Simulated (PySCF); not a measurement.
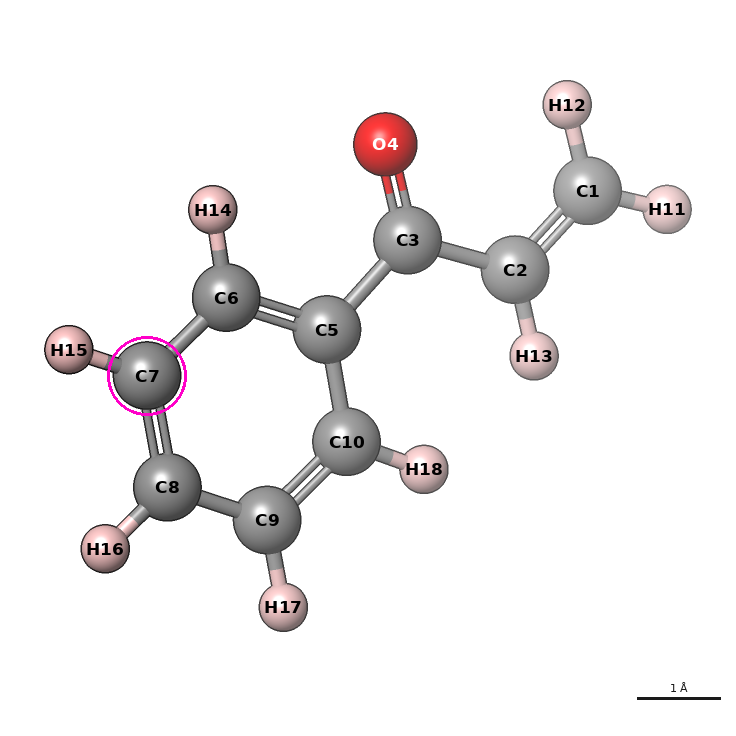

Orthographic view. Distant atoms are faded towards the background colour. The computed structure is the end point of a PBE0-D3(BJ)/def2-SVP optimisation. No frequency run is at hand to confirm it as a minimum.

> Which atoms are bonded to the circled atom?

The circled atom is C7; it is bonded to C6, C8, H15.

> Which atom is farthest from the viewer?

H11, 1.6 Å behind the mean position.

> What is the shortest path along bonds from the circled atom to H11?

C7–C6–C5–C3–C2–C1–H11, 6 bonds; through space the two are 7.12 Å apart.

> Which two atoms are farthest apart in space?

H11 and H16, 8.39 Å.

Time and hardware: the PBE0-D3(BJ)/def2-SVP geometry optimisation behind this (18 atoms in its input) needed 90 s of wall time on one thread (processor not recorded).
